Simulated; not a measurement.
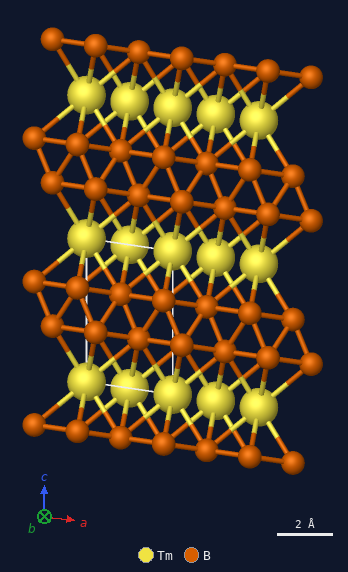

Starting structure of a crystal of TmB$_{4}$ (a generated structure, set up in C2/m) (coarse preliminary run). A ball-and-stick model of the conventional cell (2 times the calculation's cell), repeated 2 × 1 × 2 with one cell outlined, seen along the b axis. Lengths and directions refer to the drawn axes.

Computed with DFT PBE, scalar-relativistic, plane waves, PAW; 4f electrons in the core of a trivalent norm-conserving potential.

The input:
```yaml
crystal:
  lattice:
    - [1.6085967465, -2.7745084876, 0.0]
    - [1.6085967465, 2.7745084876, 0.0]
    - [-0.7705096831, 0.0, 5.2393644813]
  atoms:
    - { symbol: Tm, position: [0.0, 0.0, 0.0] }
    - { symbol: B, position: [0.5624931468, 0.2262214172, 0.6459866231] }
    - { symbol: B, position: [0.2262214172, 0.5624931468, 0.6459866231] }
    - { symbol: B, position: [0.4375068532, 0.7737785828, 0.3540133769] }
    - { symbol: B, position: [0.7737785828, 0.4375068532, 0.3540133769] }
basis:
  ecutwfc: 690
kpoints:
  mp_grid: { grid: [6, 6, 4] }
hamiltonian:
  xc: pbe
  pseudopotentials:
    kind: paw
    paw: { Tm: "pseudopotentials/pbe/nc/lanthanide_3plus/Tm.nc.paw" }
scf:
  occupations: { method: gaussian, width: 0.1 }
  lower_state_search: "off"
output:
  forces: true
  stress: true
  eigenvalues: true
relax:
  adjacent_minimum: "off"
  f_tol: 0.04
  max_steps: 70
  cell: { stress_tol: 0.4 }
```

Run as
```bash
dft run input.yaml --threads 1 --pin off --max-ram 2560MiB --backend cpu --events-out ev --progress --plain --runs-dir out
```

### What does the optimiser find from here?

The largest moves relative to the cell, 0.008 Å, are those of B2, B3, B4 and B5. B5 goes roughly along [−1 −2 0]. Tm stays in place. The volume changes by +1.2 %, with a 3.217 → 3.226 Å (+0.3 %), b 5.549 → 5.515 Å (−0.6 %), c 5.296 → 5.370 Å (+1.4 %), β 98.4° → 97.7°. Some distances before and after: Tm1–B2 2.668 → 2.702 Å, B2–B4 1.913 → 1.933 Å, B2–B5 1.777 → 1.792 Å, Tm1–B2 (another image) 2.586 → 2.599 Å. The space group stays C2/m (No. 12). After 4 accepted moves (5 points after the start) the energy has fallen by 3.7 meV per atom. Largest force component: 0.13 eV/Å at the start, 0.0041 eV/Å at the end. The pressure goes from 2.32 to 0.05 GPa. The SCF was repeated once at an unchanged geometry on a basis and grid sized afresh for the cell, which shifted the energy by 0.2 meV per atom at most. The run took 28 s on 1 thread of Arm Neoverse V1, with other jobs on the host, peak memory 0.33 GiB.

The structure at the end:

```
Tm B
1.0
     1.61281   -2.75748    0.00824
     1.61281    2.75748    0.00824
    -0.74570    0.00000    5.31827
Tm B
1 4
Direct
  0.00000 0.00000 0.00000
  0.56448 0.22557 0.64622
  0.22557 0.56448 0.64622
  0.43552 0.77443 0.35378
  0.77443 0.43552 0.35378
```

After the run, drawn alike:

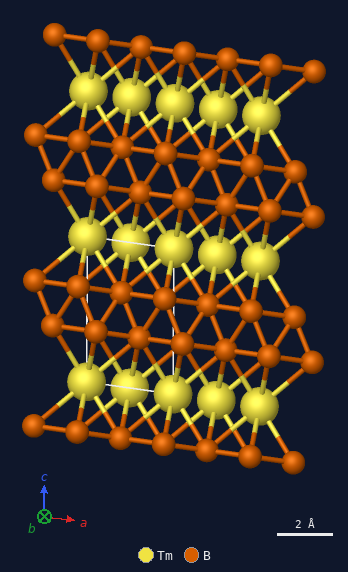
